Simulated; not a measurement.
# LaYN2 (built on the sites of a database entry of LaN): phonon inputs changed

Aim: a phonon run on LaYN2 (built on the sites of a database entry of LaN) at the usual settings, then tests of other inputs against it.

Calculated with an electronic-structure code; DFT PBEsol, scalar-relativistic, plane waves, PAW.

The structure was built from a prototype and need not be the compound's stable phase.

### 1. The starting structure

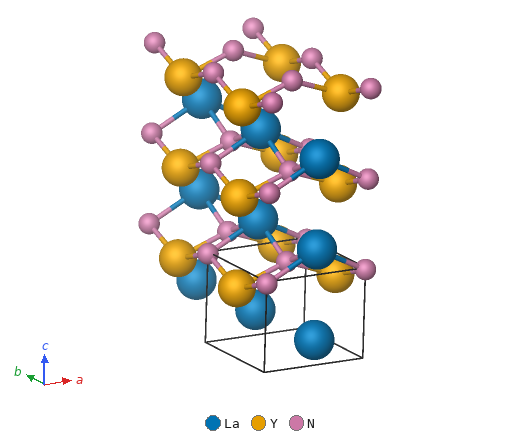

The starting structure, seen slightly off an axis (lanthanum blue, yttrium orange, nitrogen pink). 1×2×3 cells are drawn. Bonds to atoms that aren't drawn are left out. Some periodic images of atoms are drawn too.

### 2. Zone-centre response

The cell comes from relaxations at this level that are not shown. The zone centre comes first: it holds the modes that light can see, as far as symmetry allows. The response to a homogeneous field gives the Born charges and the dielectric tensor, and its change with displacement the Raman tensors.

The input, input.yaml:

```yaml
crystal:
  lattice:
    - [4.314313782, 0.0, 0.0]
    - [0.0, 4.314313782, 0.0]
    - [0.0, 0.0, 3.5512200947]
  atoms:
    - { symbol: La, position: [0.5, 0.0, 0.2797470741] }
    - { symbol: "Y", position: [0.0, 0.5, 0.7628657934] }
    - { symbol: "N", position: [0.5, 0.5, -0.0213064337] }
    - { symbol: "N", position: [0.0, 0.0, -0.0213064337] }
kpoints:
  mp_grid: { grid: [6, 6, 6] }
hamiltonian:
  xc: pbesol
scf:
  occupations: { method: fixed }
output:
  eigenvalues: true
phonons:
  method: dfpt
  dielectric: true
  rigid_motions: translations
  raman: true
```

On the command line:

```
$ dft run input.yaml --threads 8 --pin off --max-ram 14336MiB --backend cpu --events-out ev --progress --plain --runs-dir out
```

Numbers of over 12 decimals in the logs are rounded to 6 here.

The log of the run:

```text
Engine: dft, aarch64-unknown-linux-gnu
Pseudopotentials: kind: paw
Pseudopotential: La, paw, valence charge 11, recommended cutoff 420 eV (normal), La.paw
Pseudopotential: Y, paw, valence charge 11, recommended cutoff 420 eV (normal), Y.paw
Pseudopotential: N, paw, valence charge 5, recommended cutoff 420 eV (normal), N.paw
Functional definition: PBEsol
  exchange = pbesol_x
  correlation = pbesol_c
Crystal: 4 atoms, lattice volume = 66.100 Å³
Basis set: ecut = 420 eV, 1283 PW (Γ), exchange–correlation on 60×60×48 points (8 copies of the dense FFT grid, shifted against one another)
Bands: 20, of which v1, the nominal top of the filled ones, is band 16 counted from 1 (15 counted from 0)
Symmetry: 8 space group operations
k-points: 112 of 216 (irreducible under 1 space group operation, time reversal used)
Non-local potential: La, projectors of the file, l = 0: 3, l = 1: 2, l = 2: 2, l = 3: 3
Non-local potential: Y, projectors of the file, l = 0: 3, l = 1: 2, l = 2: 2, l = 3: 1
Non-local potential: N, projectors of the file, l = 0: 2, l = 1: 2, l = 2: 1
PAW form: soft (Blöchl's): semilocal exchange-correlation on the pseudo side does not see the compensation charge
PAW frozen core: La, regenerated for the run's functional, and the local potential with it (the file was generated under x = pbe(κ = 0.804, μ = 0.219515), c = pbe(β = 0.066725))
PAW frozen core: Y, regenerated for the run's functional, and the local potential with it (the file was generated under x = pbe(κ = 0.804, μ = 0.219515), c = pbe(β = 0.066725))
PAW frozen core: N, regenerated for the run's functional, and the local potential with it (the file was generated under x = pbe(κ = 0.804, μ = 0.219515), c = pbe(β = 0.066725))
PAW one-centre angular grid: La, 590 points (default); XC on 64 Gauss nodes
PAW one-centre angular grid: Y, 590 points (default); XC on 64 Gauss nodes
PAW one-centre angular grid: N, 110 points (default); XC on 64 Gauss nodes
Initial density: superposition of atomic densities (neutral atoms: chi_scale 0, normalization atom), corrected by the library's trained network
Initial wavefunctions: pseudopotential atomic-orbital guess
Functional: x = pbesol(κ = 0.804, μ = 0.123457), c = pbesol(β = 0.046)
SCF iter   1: F=—  HF=-10718.523524 eV  |F-HF|=—  |Δ(HF+E_count)|=         —  Δρ=1.21e-2  dr2=1.07e-1  ethr=1.77e-3  ⟨swp⟩=4.2  Hψ=8627  notcnv=0  defer=182
preconditioner: auto → Resta (q_TF=auto, 2.418 Å⁻¹)  ε∞=4.4  [insulator: Δε(μ)=0.965 eV  Ē_g=13.081 eV  n_scr=18 (ndim 8)  ℏωp=24.2 eV  f_vac=0.000  ε∞_Penn≈4.4]
SCF iter   2: F=—  HF=-10718.506256 eV  |F-HF|=—  |Δ(HF+E_count)|=   1.73e-2  Δρ=4.83e-3  dr2=1.70e-2  ethr=3.33e-4  ⟨swp⟩=2.4  Hψ=4390  notcnv=0  defer=222
SCF iter   3: F=—  HF=-10718.503270 eV  |F-HF|=—  |Δ(HF+E_count)|=   2.99e-3  Δρ=2.13e-3  dr2=2.77e-3  ethr=5.31e-5  ⟨swp⟩=2.0  Hψ=3818  notcnv=0  defer=220
SCF iter   4: F=—  HF=-10718.502867 eV  |F-HF|=—  |Δ(HF+E_count)|=   4.03e-4  Δρ=3.22e-4  dr2=9.92e-5  ethr=8.66e-6  ⟨swp⟩=2.5  Hψ=3746  notcnv=0  defer=224
SCF iter   5: F=—  HF=-10718.502864 eV  |F-HF|=—  |Δ(HF+E_count)|=   2.43e-6  Δρ=6.77e-5  dr2=3.26e-6  ethr=3.10e-7  ⟨swp⟩=2.1  Hψ=3543  notcnv=0  defer=217
SCF iter   6: F=—  HF=-10718.502866 eV  |F-HF|=—  |Δ(HF+E_count)|=   1.77e-6  Δρ=1.43e-5  dr2=1.11e-7  ethr=1.02e-8  ⟨swp⟩=2.8  Hψ=4177  notcnv=0  defer=52
SCF iter   7: F=—  HF=-10718.502866 eV  |F-HF|=—  |Δ(HF+E_count)|=   4.52e-8  Δρ=1.75e-6  dr2=1.40e-9  ethr=3.48e-10  ⟨swp⟩=2.2  Hψ=3584  notcnv=0  defer=52
SCF iter   8: F=-10718.502866 eV  HF=-10718.502866 eV  |F-HF|=2.36e-11  |Δ(HF+E_count)|=  7.60e-10  Δρ=3.39e-7  dr2=4.93e-11  ethr=1.00e-12  ⟨swp⟩=10.6  Hψ=14991  notcnv=0
SCF 1 converged in 8 iterations: F = -10718.502866 eV  dr2 = 4.93e-11
  greatest PAW one-centre occupation: 0.993 electrons in one spin orbital (limit 2), on the Y atom at site 1 (counted from 0), in its partial waves of l = 0
DFPT response loops at Γ: preconditioner auto → Resta (q_TF=auto, 2.418 Å⁻¹)  ε∞=7.6 (no band partly filled); β = 1.00, the filter's whole step (`scf.mixing.beta` (0.50) is not read by the response loops at its default; to damp them type it under 1.00, their step now; it binds the ground state too); Broyden in place of MSR1
── the response to a field inside a basis, on 10×10×12 k-points: an SCF that follows is theirs, and a resumed run solves both again ──
Bands: 17, of which v1, the nominal top of the filled ones, is band 16 counted from 1 (15 counted from 0)
k-points: 90
Initial density: handed on by an earlier stage of this run
Initial wavefunctions: pseudopotential atomic-orbital guess (no wavefunctions were taken with the density)
Eigensolver: Dense (90 Hₖ)
SCF iter   1: F=—  HF=-10718.503445 eV  |F-HF|=—  |Δ(HF+E_count)|=         —  Δρ=2.57e-4  dr2=6.60e-6  ethr=1.00e-1
preconditioner: auto → Resta (q_TF=auto, 2.418 Å⁻¹)  ε∞=4.8  [insulator: Δε(μ)=1.159 eV  Ē_g=12.366 eV  n_scr=18 (ndim 8)  ℏωp=24.2 eV  f_vac=0.000  ε∞_Penn≈4.8]
SCF iter   2: F=—  HF=-10718.503450 eV  |F-HF|=—  |Δ(HF+E_count)|=   5.48e-6  Δρ=1.29e-4  dr2=2.57e-6  ethr=2.06e-8
SCF iter   3: F=—  HF=-10718.503452 eV  |F-HF|=—  |Δ(HF+E_count)|=   1.89e-6  Δρ=5.32e-5  dr2=4.29e-7  ethr=8.05e-9
SCF iter   4: F=—  HF=-10718.503452 eV  |F-HF|=—  |Δ(HF+E_count)|=   2.72e-7  Δρ=2.90e-6  dr2=2.53e-9  ethr=1.34e-9
SCF iter   5: F=-10718.503452 eV  HF=-10718.503452 eV  |F-HF|=3.82e-11  |Δ(HF+E_count)|=   1.89e-9  Δρ=4.27e-7  dr2=9.96e-11  ethr=7.92e-12
SCF 1 converged in 5 iterations: F = -10718.503452 eV  dr2 = 9.96e-11
DFPT response loops at Γ: preconditioner auto → Resta (q_TF=auto, 2.418 Å⁻¹)  ε∞=7.2 (no band partly filled); β = 1.00, the filter's whole step (`scf.mixing.beta` (0.50) is not read by the response loops at its default; to damp them type it under 1.00, their step now; it binds the ground state too); Broyden in place of MSR1
DFPT response loops at Γ: mixed as the last ones told, above
WARN: field response: ε∞ stands inside a basis, on 10×10×12 points; the force constants stand on the 6×6×6 k-mesh, whose period is 10.76 times the interband length at k = (0.0000, 0.0000, 0.0000), direct gap 1.413 eV, under 14: take them and everything formed from them as unconverged, and compare with a denser kpoints.mp_grid
SCF converged after 8 iterations
Free energy (F): -10718.502866 eV
Harris-Foulkes:  -10718.502866 eV  (|F-HF|=2.36e-11)
Internal energy: -10718.502866 eV  (E = F + TS)
E sigma→0 (E₀):  -10718.502866 eV
Fermi energy:    12.013546 eV
--- Per-component energies (eV) ---
  E_band       = -46.784017
  E_kinetic    = 760.817309
  E_local      = -1099.832854  (includes V_loc(G=0)·N_el)
  E_nonlocal   = 241.495113
  E_hartree    = 355.174799
  E_xc         = -432.474558
  E_vxc        = -501.905835  (∫ρ·V_xc dr)
  E_paw        = -8347.057321  (= ΣΔE_a)
  E_vpaw       = -157.707489  (= ΣTr[D̂ρ^β])
  E_aug_tail   = 0.000178  (compensation charges beyond the density's cutoff)
  E_ewald      = -2197.000011
  E_core_change = 0.374480  (= ΣΔE_core)
  E_smearing   = -0.000000  (= −TS)
  E_closure    = 0.000000  (closes the sum)
  Σ components = -10718.502866   (vs F -10718.502866, Δ=0.00e0)
--- Band table (eV; the first three rows and the last of 112) ---
  k-point 0: bands = [... 12 lower, 10.4481, 10.9162, 11.8048, 11.8048, 13.2181, 13.5587, 15.2424, 15.3775]
  k-point 1: bands = [... 12 lower, 10.1852, 10.2676, 11.5020, 11.5020, 13.6959, 13.7697, 15.4825, 15.7655]
  k-point 2: bands = [... 12 lower, 9.6896, 9.6896, 10.9928, 10.9928, 14.3092, 15.0041, 16.1071, 16.1580]
  k-point 111: bands = [... 12 lower, 10.3457, 10.4424, 10.4825, 10.9445, 13.6679, 15.1786, 15.1786, 15.8434]
--- Phonons (Γ-DFPT): 7 representative perturbations + reference, on 112 of 216 k-points (Σ response iterations 21) ---
  k mesh reduced under 1 symmetry operation, with k and −k counted as one. Each operation leaves every solved perturbation unchanged. A smaller set is not considered because the run solves the response to a homogeneous field
  ASR residual: 2.305e-4 → 0.000e0 eV/Å²; symmetrization residual: 1.164e-6 eV/Å²
  ASR residual per site (eV/Å²): 1.12e-4 2.31e-4 4.86e-5 4.86e-5
  Γ frequencies (cm⁻¹): 0.00 0.00 0.00 174.36 186.75 186.75 200.25 314.49 314.49 353.96 474.10 474.10
  ε∞ (high-frequency dielectric tensor):
       11.558116     0.000000    -0.000000
        0.000000    11.558116     0.000000
       -0.000000     0.000000     7.466947
  ε⁰ (static dielectric tensor: ions relaxed, cell fixed):
       37.782823    -0.000000    -0.000000
       -0.000000    37.782823     0.000000
       -0.000000     0.000000    13.081498
  ε⁰ − ε∞ (ionic part):
       26.224707    -0.000000    -0.000000
       -0.000000    26.224707     0.000000
       -0.000000     0.000000     5.614551
  softest optical mode at Γ: 174.36 cm⁻¹; the repairs (sum rule, projections) moved no ω² at Γ by more than (1.10 cm⁻¹)²
  Born effective charges Z* (e; rows j = field, columns β = displacement):
    site 0:
         4.38878    0.00000   -0.00000
         0.00000    4.38878    0.00000
        -0.00000    0.00000    2.79594
    site 1:
         4.92047    0.00000   -0.00000
         0.00000    4.92047    0.00000
        -0.00000    0.00000    2.03678
    site 2:
        -4.62617    0.00000    0.00000
         0.00000   -4.68308    0.00000
         0.00000    0.00000   -2.41636
    site 3:
        -4.68308    0.00000   -0.00000
         0.00000   -4.62617    0.00000
        -0.00000    0.00000   -2.41636
  Z* charge neutrality: 2.019e-3 e pre-enforcement
  solved inside a basis spanned on kpoints, on 10×10×12 k-points transformed towards the longest dipole: ε∞ is read to err by 3.7e-2, Z* by 1.7e-2 e (field_mesh: kpoints solves on kpoints); Z* is corrected for what the basis lacks
  Raman tensors (in the event stream and the table raman_tensors.tsv): an entry may err by 5.4e0 Å², one of the second-order susceptibility by 2.3e1 pm/V (basis, points and sum rule); their sum over the sites missed zero by 6.290e-4 Å² ahead of its enforcement
  optical modes at Γ without the LO–TO term, one row a degenerate level:
      ω (cm⁻¹)  modes    IR ((D/Å)²/amu)  static Raman (Å⁴/amu)  depolarisation
        174.36      1             0.0612                57.8103           0.733
        186.75      2             0.1074                 9.1762           0.750
        200.25      1             0.0000                64.5053           0.750
        314.49      2           159.5641                90.3708           0.750
        353.96      1            21.5477               350.0183           0.015
        474.10      2             2.0376               276.3544           0.750
  optical modes at Γ + LO–TO along q̂ = [1.0000, 0.0000, 0.0000]:
      ω (cm⁻¹)  modes    IR ((D/Å)²/amu)  static Raman (Å⁴/amu)  depolarisation
        174.36      1             0.0612                57.8103           0.733
        186.75      1             0.0537                 4.5881           0.750
        186.84      1             0.0027                 3.6977           0.750
        200.25      1             0.0000                64.5053           0.750
        314.49      1            79.7821                45.1854           0.750
        353.96      1            21.5477               350.0183           0.015
        470.43      1             1.4237               118.8455           0.750
        474.10      1             1.0188               138.1772           0.750
        572.76      1            79.4281               151.4548           0.750
  optical modes at Γ + LO–TO along q̂ = [0.0000, 1.0000, 0.0000]:
      ω (cm⁻¹)  modes    IR ((D/Å)²/amu)  static Raman (Å⁴/amu)  depolarisation
        174.36      1             0.0612                57.8103           0.733
        186.75      1             0.0537                 4.5881           0.750
        186.84      1             0.0027                 3.6977           0.750
        200.25      1             0.0000                64.5053           0.750
        314.49      1            79.7821                45.1854           0.750
        353.96      1            21.5477               350.0183           0.015
        470.43      1             1.4237               118.8455           0.750
        474.10      1             1.0188               138.1772           0.750
        572.76      1            79.4281               151.4548           0.750
  optical modes at Γ + LO–TO along q̂ = [0.0000, 0.0000, 1.0000]:
      ω (cm⁻¹)  modes    IR ((D/Å)²/amu)  static Raman (Å⁴/amu)  depolarisation
        174.74      1             0.0156                57.0938           0.729
        186.75      2             0.1074                 9.1762           0.750
        200.25      1             0.0000                64.5053           0.750
        314.49      2           159.5641                90.3708           0.750
        467.47      1            21.5933              1139.5468           0.030
        474.10      2             2.0376               276.3544           0.750
```

Run time: 2.3 min. Hardware: 8 threads of Arm Neoverse V1, shared host; peak memory 1.9 GiB.

A gap read on the k-mesh alone can miss the band edges.

This step gave:

```
gap on the k-mesh                                       : 1.038 eV
volume per atom                                         : 16.52 Å³
sum-rule residual before enforcement                    : 2.31e-4 eV/Å²
miss of the charge sum rule                             : 0.002019 e
estimated error of the dielectric tensor                : 0.03658
estimated error of the Born charges                     : 0.01697 e
point group                                             : 4mm
highest optical mode at the zone centre (no LO-TO term) : 474.1 cm⁻¹
lowest optical zone-centre mode                         : 174.4 cm⁻¹
mean high-frequency dielectric constant                 : 10.19
largest Born charge (third of the trace)                : 3.959 e
mean static dielectric constant                         : 29.55
top of the zone-centre spectrum with the field          : 572.8 cm⁻¹
```

Without the LO-TO term. Patterns of degenerate modes are one choice out of their space. Modes at Γ, with each element's share of the kinetic energy:

```tsv
mode	frequency (cm⁻¹)	symmetry	La %	Y %	N %
1	0.0	acoustic	54	35	11
2	0.0	acoustic	54	35	11
3	0.0	acoustic	54	35	11
4	174.4	A1	41	58	0
5	186.8	E	42	56	1
6	186.8	E	42	56	1
7	200.2	B1	0	0	100
8	314.5	E	3	9	88
9	314.5	E	3	9	88
10	354.0	A1	4	7	89
11	474.1	E	0	0	100
12	474.1	E	0	0	100
```

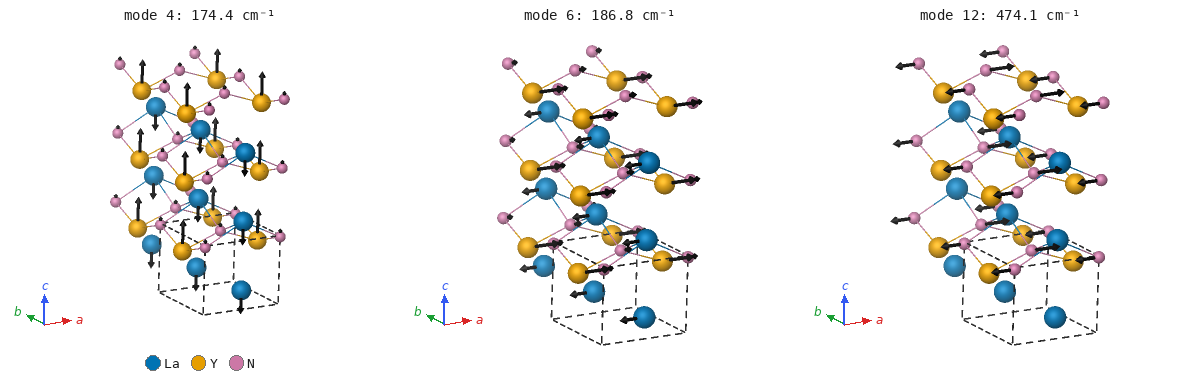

Displacement patterns of modes 4, 6 and 12 at Γ; arrows are exaggerated. Bonds to atoms that aren't drawn are left out. 1×2×3 cells are drawn. Some periodic images of atoms are drawn too.

Before it was imposed, the acoustic sum rule was missed by 2.3e-4 eV/Å² and the charge sum rule by 0.0020 e. Small misses are needed for a sound result but don't prove that mesh and cutoff are converged. The lowest optical mode is real, 174 cm⁻¹.

The log warns of the k mesh: “the force constants stand on the 6×6×6 k-mesh, whose period is 10.76 times the interband length at k = (0.0000, 0.0000, 0.0000), direct gap 1.413 eV, under 14: take them and everything formed from them as unconverged”.

[end of part 1 of 2]

[Logs are printed without paths, hosts, clocks, repeated set-up lines and the standing remarks that a program may print on its own settings, such as how far it seeks lower states.]

[Hosts, paths, dates, database ids (printed as entryN), source tags and the programs' standing remarks are cut or masked in the printed files.]
